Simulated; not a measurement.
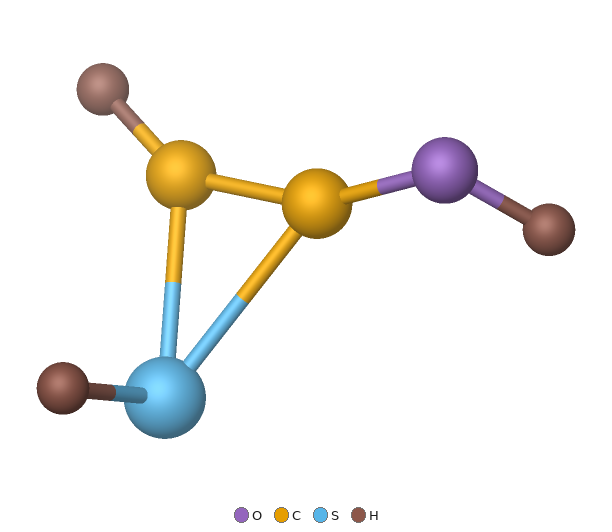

The species has charge +1 and is a spin singlet. Computed geometry: PBE-D4/def2-SVP optimisation. No frequency run is at hand to confirm it as a minimum. Level of theory: RKS PBE-D4/def2-SVP.

### Give the dispersion correction at this level.

−10.9 kJ/mol.

Time and hardware: the run behind this (7 atoms in its input) took 16 s of wall time on 2 threads of Arm Neoverse V2. The host was shared, so the time is rough. The program was a development build.
